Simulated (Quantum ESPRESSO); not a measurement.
# Al7GaP8 (Ga on 12 % of the Al sites, one arrangement): spectral function in the small cell's zone

How much of the parent's band structure survives the second element in Al7GaP8 (Ga on 12 % of the Al sites, one arrangement)?

Program: Quantum ESPRESSO 7.5. Level of theory: DFT, LDA, plane waves, ultrasoft GBRV pseudopotentials, scalar-relativistic. Results are calculated unless marked as measured.

The structure was built from a prototype and need not be the compound's stable phase.

### Step 1. Starting point

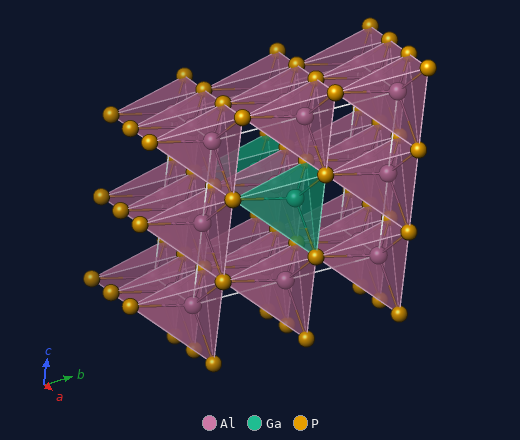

Start, viewed slightly off an axis; aluminium pink, gallium teal, phosphorus orange. Some periodic images of atoms are drawn too.

### Step 2. Relaxation

Atoms near a foreign or missing neighbour move off the ideal sites, so they are relaxed first.

Input file relax.in:

```
&control
  calculation = 'relax'
  prefix = 'pes'
  outdir = './tmp'
  pseudo_dir = './pp'
  tprnfor = .true.
  nstep = 40
  forc_conv_thr = 0.00117
/
&system
  ibrav = 0
  nat = 16
  ntyp = 3
  ecutwfc = 40.0
  ecutrho = 200.0
  occupations = 'smearing'
  nbnd = 58
  smearing = 'fd'
  degauss = 0.00147
/
&electrons
  conv_thr = 9.6e-08
  mixing_beta = 0.5
  electron_maxstep = 120
/
&ions
/
ATOMIC_SPECIES
Al 26.9815 al_lda_v1.uspp.F.UPF
Ga 69.7230 ga_lda_v1.4.uspp.F.UPF
P 30.9738 p_lda_v1.5.uspp.F.UPF
CELL_PARAMETERS angstrom
 0.000000000 5.461500000 5.461500000
 5.461500000 0.000000000 5.461500000
 5.461500000 5.461500000 0.000000000
ATOMIC_POSITIONS crystal
Al 0.000000000 0.000000000 0.000000000
Al 0.000000000 0.000000000 0.500000000
Al 0.000000000 0.500000000 0.000000000
Ga 0.000000000 0.500000000 0.500000000
Al 0.500000000 0.000000000 0.000000000
Al 0.500000000 0.000000000 0.500000000
Al 0.500000000 0.500000000 0.000000000
Al 0.500000000 0.500000000 0.500000000
P 0.125000000 0.125000000 0.125000000
P 0.125000000 0.125000000 0.625000000
P 0.125000000 0.625000000 0.125000000
P 0.125000000 0.625000000 0.625000000
P 0.625000000 0.125000000 0.125000000
P 0.625000000 0.125000000 0.625000000
P 0.625000000 0.625000000 0.125000000
P 0.625000000 0.625000000 0.625000000
K_POINTS automatic
4 4 4 0 0 0
```

Run with:

```bash
> OMP_NUM_THREADS=1 mpirun -n 8 pw.x -nk 8 -in relax.in > relax.out
```

The log of the run:

```text
Program PWSCF v.7.5 starts

     This program is part of the open-source Quantum ESPRESSO suite
     for quantum simulation of materials; please cite
         "P. Giannozzi et al., J. Phys.:Condens. Matter 21 395502 (2009);
         "P. Giannozzi et al., J. Phys.:Condens. Matter 29 465901 (2017);
         "P. Giannozzi et al., J. Chem. Phys. 152 154105 (2020);
          URL
     in publications or presentations arising from this work. More details at

     Parallel version (MPI & OpenMP), running on       8 processor cores
     Number of MPI processes:                 8
     Threads/MPI process:                     1

     MPI processes distributed on     1 nodes
     201922 MiB available memory on the printing compute node when the environment starts

     Current dimensions of program PWSCF are:
     Max number of different atomic species (ntypx) = 10
     Max number of k-points (npk) =  40000
     Max angular momentum in pseudopotentials (lmaxx) =  4
     Message from routine setup:
     using ibrav=0 with symmetry is DISCOURAGED, use correct ibrav instead

     K-points division:     npool     =       8
     Subspace diagonalization in iterative solution of the eigenvalue problem:
     a serial algorithm will be used

     G-vector sticks info
     --------------------
     sticks:   dense  smooth     PW     G-vecs:    dense   smooth      PW
     Sum        2917    2347    649               105083    75089   10969

     Using Slab Decomposition

     bravais-lattice index     =            0
     lattice parameter (alat)  =      14.5957  a.u.
     unit-cell volume          =    2198.6819 (a.u.)^3
     number of atoms/cell      =           16
     number of atomic types    =            3
     number of electrons       =        80.00
     number of Kohn-Sham states=           58
     kinetic-energy cutoff     =      40.0000  Ry
     charge density cutoff     =     200.0000  Ry
     scf convergence threshold =      9.6E-08
     mixing beta               =       0.5000
     number of iterations used =            8  plain     mixing
     energy convergence thresh.=      1.0E-04
     force convergence thresh. =      1.2E-03
     Exchange-correlation=  SLA  PZ   NOGX NOGC
                           (   1   1   0   0   0   0   0)
     nstep                     =           40

     celldm(1)=  14.595729  celldm(2)=   0.000000  celldm(3)=   0.000000
     celldm(4)=   0.000000  celldm(5)=   0.000000  celldm(6)=   0.000000

     crystal axes: (cart. coord. in units of alat)
               a(1) = (   0.000000   0.707107   0.707107 )
               a(2) = (   0.707107   0.000000   0.707107 )
               a(3) = (   0.707107   0.707107   0.000000 )

     reciprocal axes: (cart. coord. in units 2 pi/alat)
               b(1) = ( -0.707107  0.707107  0.707107 )
               b(2) = (  0.707107 -0.707107  0.707107 )
               b(3) = (  0.707107  0.707107 -0.707107 )

     PseudoPot. # 1 for Al read from file:
     ./pp/al_lda_v1.uspp.F.UPF
     Pseudo is Ultrasoft + core correction, Zval =  3.0
     Generated by new atomic code, or converted to UPF format
     Using radial grid of  893 points,  3 beta functions with:
                l(1) =   0
                l(2) =   1
                l(3) =   2
     Q(r) pseudized with  8 coefficients,  rinner =    0.900   0.900   0.900
                                                       0.900   0.900

     PseudoPot. # 2 for Ga read from file:
     ./pp/ga_lda_v1.4.uspp.F.UPF
     Pseudo is Ultrasoft + core correction, Zval = 19.0
     Generated by new atomic code, or converted to UPF format
     Using radial grid of  871 points,  6 beta functions with:
                l(1) =   0
                l(2) =   0
                l(3) =   1
                l(4) =   1
                l(5) =   2
                l(6) =   2
     Q(r) pseudized with  8 coefficients,  rinner =    1.250   1.250   1.250
                                                       1.250   1.250

     PseudoPot. # 3 for P  read from file:
     ./pp/p_lda_v1.5.uspp.F.UPF
     Pseudo is Ultrasoft + core correction, Zval =  5.0
     Generated by new atomic code, or converted to UPF format
     Using radial grid of  903 points,  6 beta functions with:
                l(1) =   0
                l(2) =   0
                l(3) =   1
                l(4) =   1
                l(5) =   2
                l(6) =   2
     Q(r) pseudized with  8 coefficients,  rinner =    1.300   1.300   1.300
                                                       1.300   1.300

     atomic species   valence    mass     pseudopotential
     Al                3.00    26.98150     Al( 1.00)
     Ga               19.00    69.72300     Ga( 1.00)
     P                 5.00    30.97380     P ( 1.00)

     24 Sym. Ops. (no inversion) found (20 have fractional translation)

   Cartesian axes

     site n.     atom                  positions (alat units)
         1        Al     tau(   1) = (   0.0000000   0.0000000   0.0000000  )
         2        Al     tau(   2) = (   0.3535534   0.3535534   0.0000000  )
         3        Al     tau(   3) = (   0.3535534   0.0000000   0.3535534  )
         4        Ga     tau(   4) = (   0.7071068   0.3535534   0.3535534  )
         5        Al     tau(   5) = (   0.0000000   0.3535534   0.3535534  )
         6        Al     tau(   6) = (   0.3535534   0.7071068   0.3535534  )
         7        Al     tau(   7) = (   0.3535534   0.3535534   0.7071068  )
         8        Al     tau(   8) = (   0.7071068   0.7071068   0.7071068  )
         9        P      tau(   9) = (   0.1767767   0.1767767   0.1767767  )
        10        P      tau(  10) = (   0.5303301   0.5303301   0.1767767  )
        11        P      tau(  11) = (   0.5303301   0.1767767   0.5303301  )
        12        P      tau(  12) = (   0.8838835   0.5303301   0.5303301  )
        13        P      tau(  13) = (   0.1767767   0.5303301   0.5303301  )
        14        P      tau(  14) = (   0.5303301   0.8838835   0.5303301  )
        15        P      tau(  15) = (   0.5303301   0.5303301   0.8838835  )
        16        P      tau(  16) = (   0.8838835   0.8838835   0.8838835  )

     number of k points=     8  Fermi-Dirac smearing, width (Ry)=  0.0015
                       cart. coord. in units 2pi/alat
        k(    1) = (   0.0000000   0.0000000   0.0000000), wk =   0.0312500
        k(    2) = (   0.1767767   0.1767767  -0.1767767), wk =   0.2500000
        k(    3) = (  -0.3535534  -0.3535534   0.3535534), wk =   0.1250000
        k(    4) = (   0.3535534   0.0000000   0.0000000), wk =   0.1875000
[...]
iteration #  5     ecut=    40.00 Ry     beta= 0.50
     Davidson diagonalization with overlap
     ethr =  1.96E-06,  avg # of iterations = 11.5

     total cpu time spent up to now is       11.9 secs

     total energy              =    -586.64227065 Ry
     estimated scf accuracy    <       0.00017181 Ry

     iteration #  6     ecut=    40.00 Ry     beta= 0.50
     Davidson diagonalization with overlap
     ethr =  2.15E-07,  avg # of iterations =  5.4

     total cpu time spent up to now is       13.7 secs

     total energy              =    -586.64232829 Ry
     estimated scf accuracy    <       0.00001464 Ry

     iteration #  7     ecut=    40.00 Ry     beta= 0.50
     Davidson diagonalization with overlap
     ethr =  1.83E-08,  avg # of iterations =  4.6

     total cpu time spent up to now is       15.7 secs

     total energy              =    -586.64233505 Ry
     estimated scf accuracy    <       0.00000214 Ry

     iteration #  8     ecut=    40.00 Ry     beta= 0.50
     Davidson diagonalization with overlap
     ethr =  2.67E-09,  avg # of iterations =  2.6

     total cpu time spent up to now is       17.3 secs

     total energy              =    -586.64233536 Ry
     estimated scf accuracy    <       0.00000017 Ry

     iteration #  9     ecut=    40.00 Ry     beta= 0.50
     Davidson diagonalization with overlap
     ethr =  2.12E-10,  avg # of iterations =  3.2

     total cpu time spent up to now is       19.1 secs

     End of self-consistent calculation

          k = 0.0000 0.0000 0.0000 (  9377 PWs)   bands (ev):

   -88.2053 -88.2053 -88.2053  -9.1179  -9.1179  -9.1179  -9.0234  -9.0234
    -6.5205  -4.8751  -4.7257  -4.7257  -4.7257  -4.0618  -4.0618  -4.0618
    -1.1114  -0.5199  -0.5199  -0.5199  -0.3927  -0.2706  -0.2706   2.9274
     2.9274   2.9274   2.9464   2.9464   2.9464   4.3021   4.3021   4.3021
     4.3281   4.3281   4.3369   4.3369   4.3369   5.1413   5.1413   5.1413
     6.5998   6.5998   6.5998   6.7765   7.4928   7.4928   7.5517   7.7609
     7.7609   7.7609   8.1088   9.5025   9.5027   9.5028   9.8080   9.8134
     9.8150   9.8150

          k = 0.1768 0.1768-0.1768 (  9405 PWs)   bands (ev):

   -88.2053 -88.2053 -88.2053  -9.1182  -9.1177  -9.1177  -9.0235  -9.0235
    -6.3449  -5.1667  -4.7523  -4.6598  -4.6598  -4.2254  -4.2019  -4.2019
    -0.8256  -0.3037  -0.3037  -0.1571   0.0000   0.0000   0.1879   2.4201
     2.4510   2.4510   3.0865   3.0865   3.0957   3.4261   3.4753   3.4753
     3.8440   4.0299   4.0516   4.0516   4.4125   4.4125   4.9821   4.9821
     6.9417   7.0737   7.0737   7.5838   8.0609   8.2934   8.3059   8.3059
     8.4076   8.4076   8.5704   9.6517   9.6934   9.6935   9.7952   9.7953
     9.9823  10.0053

          k =-0.3536-0.3536 0.3536 (  9390 PWs)   bands (ev):

   -88.2053 -88.2053 -88.2053  -9.1186  -9.1176  -9.1176  -9.0234  -9.0234
    -5.9080  -5.7769  -4.5948  -4.4781  -4.4781  -4.4709  -4.4526  -4.4526
[...]
10.3647  10.3647

          k = 0.3536 0.0000 0.0000 (  9405 PWs)   bands (ev):

[...]
10.2851  10.2853

          k =-0.1768-0.5303 0.5303 (  9401 PWs)   bands (ev):

[...]
10.7902  10.9166

          k = 0.0000-0.3536 0.3536 (  9389 PWs)   bands (ev):

[...]
10.1093  10.8118

          k =-0.7071 0.0000 0.0000 (  9384 PWs)   bands (ev):

[...]
9.4045   9.4045  10.7746  10.8790  11.0302  11.0836  11.0838  11.1812
    11.1842  11.2255

          k =-0.7071 0.3536 0.0000 (  9420 PWs)   bands (ev):

   -88.2054 -88.2053 -88.2053  -9.1191  -9.1174  -9.1174  -9.0235  -9.0234
    -5.5721  -5.3653  -5.3631  -5.3528  -4.3382  -4.2856  -4.2678  -4.2628
    -0.3769   0.2027   0.2039   0.2242   1.3340   1.5592   1.5647   1.5780
     1.6599   1.6920   1.6979   1.6986   3.1061   3.1252   3.1589   3.1788
     3.1982   3.2115   3.2356   3.2404   4.1335   4.1522   4.1664   4.2179
     8.5002   8.7740   8.8124   8.8198   8.8202   8.8647   8.9358   9.0502
     9.5541   9.7738   9.7787   9.8299  10.3771  10.4024  10.4552  10.5434
    10.5660  10.5763

     the Fermi energy is     5.9660 ev

!    total energy              =    -586.64233541 Ry
     estimated scf accuracy    <       0.00000001 Ry
     smearing contrib. (-TS)   =      -0.00000000 Ry
     internal energy E=F+TS    =    -586.64233541 Ry

     The total energy is F=E-TS. E is the sum of the following terms:
     one-electron contribution =    -484.42325326 Ry
     hartree contribution      =     274.10123198 Ry
     xc contribution           =    -124.89782209 Ry
     ewald contribution        =    -251.42249204 Ry

     convergence has been achieved in   9 iterations

     Forces acting on atoms (cartesian axes, Ry/au):

     atom    1 type  1   force =     0.00093028   -0.00000000    0.00000000
     atom    2 type  1   force =    -0.00000000   -0.00093028    0.00000000
     atom    3 type  1   force =     0.00000000   -0.00000000   -0.00093028
     atom    4 type  2   force =     0.00000000    0.00000000    0.00000000
     atom    5 type  1   force =    -0.00000000   -0.00000000   -0.00000000
     atom    6 type  1   force =     0.00000000   -0.00000000    0.00093028
     atom    7 type  1   force =    -0.00000000    0.00093028    0.00000000
     atom    8 type  1   force =    -0.00093028   -0.00000000    0.00000000
     atom    9 type  3   force =     0.00000977   -0.00000977   -0.00000977
     atom   10 type  3   force =     0.00053097   -0.00053097    0.00053097
     atom   11 type  3   force =     0.00053097    0.00053097   -0.00053097
     atom   12 type  3   force =    -0.00053097   -0.00053097   -0.00053097
     atom   13 type  3   force =     0.00000977    0.00000977    0.00000977
     atom   14 type  3   force =    -0.00000977   -0.00000977    0.00000977
     atom   15 type  3   force =    -0.00000977    0.00000977   -0.00000977
     atom   16 type  3   force =    -0.00053097    0.00053097    0.00053097

     Total force =     0.002929     Total SCF correction =     0.000037

     BFGS Geometry Optimization
     Energy error            =      8.6E-06 Ry
     Gradient error          =      9.3E-04 Ry/Bohr

     bfgs converged in   1 scf cycles and   0 bfgs steps
     (criteria: energy <  1.0E-04 Ry, force <  1.2E-03 Ry/Bohr)

     End of BFGS Geometry Optimization

     Final energy             =    -586.6423354148 Ry
Begin final coordinates

ATOMIC_POSITIONS (crystal)
Al               0.0000000000        0.0000000000        0.0000000000
Al               0.0000000000       -0.0000000000        0.5000000000
Al              -0.0000000000        0.5000000000        0.0000000000
Ga              -0.0000000000        0.5000000000        0.5000000000
Al               0.5000000000       -0.0000000000        0.0000000000
Al               0.5000000000       -0.0000000000        0.5000000000
Al               0.5000000000        0.5000000000        0.0000000000
Al               0.5000000000        0.5000000000        0.5000000000
P                0.1250000000        0.1250000000        0.1250000000
P                0.1250000000        0.1250000000        0.6250000000
P                0.1250000000        0.6250000000        0.1250000000
P                0.1250000000        0.6250000000        0.6250000000
P                0.6250000000        0.1250000000        0.1250000000
P                0.6250000000        0.1250000000        0.6250000000
P                0.6250000000        0.6250000000        0.1250000000
P                0.6250000000        0.6250000000        0.6250000000
End final coordinates

     XML data file, charge density, pseudopotentials, collected wavefunctions

     Called by init_run:

     Called by electrons:

     Called by c_bands:

     Called by *egterg:

     Called by h_psi:
                                        0.00s GPU  (      54 calls)

     General routines

     Parallel routines

=------------------------------------------------------------------------------=
   JOB DONE.
=------------------------------------------------------------------------------=
```

Run time: 20 s. Hardware: 8 MPI ranks of Arm Neoverse V1, shared host.

No atom moved by 0.005 Å in the relaxation.

Numbers from this step:

- free energy: -7981.6756 eV
- Fermi energy: 5.966 eV
- gap on the k-mesh: 1.459 eV

[end of part 1 of 5]

[Logs are printed without paths, hosts, clocks, repeated set-up lines and the standing remarks that a program may print on its own settings, such as how far it seeks lower states.]

[Hosts, paths, dates, database ids (printed as entryN), source tags and the programs' standing remarks are cut or masked in the printed files.]

[Maps of the electrostatic potential energy from the unnamed code leave out the sawtooth potential of an applied field or a dipole correction, so their vacuum need not be flat; work functions include it.]
